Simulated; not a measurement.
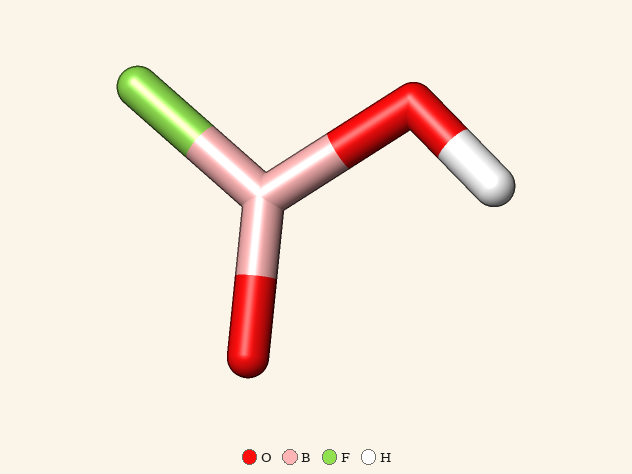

Charge −1, singlet. The computed structure is the end point of a PBE0-D4/def2-TZVPD optimisation. No frequency run is at hand to confirm it as a minimum. Properties computed with RKS PBE0-D4/def2-TZVPPD.

Predict the main results.

The species is BFHO2(-).
- HOMO energy (Kohn–Sham orbital): −1.26 eV

Timing: the PBE0-D4/def2-TZVPPD run behind this (5 atoms in its input) took 1.4 s of wall time on 2 threads of Intel Xeon Platinum 8488C. The host was shared with other jobs. The program was a development build.
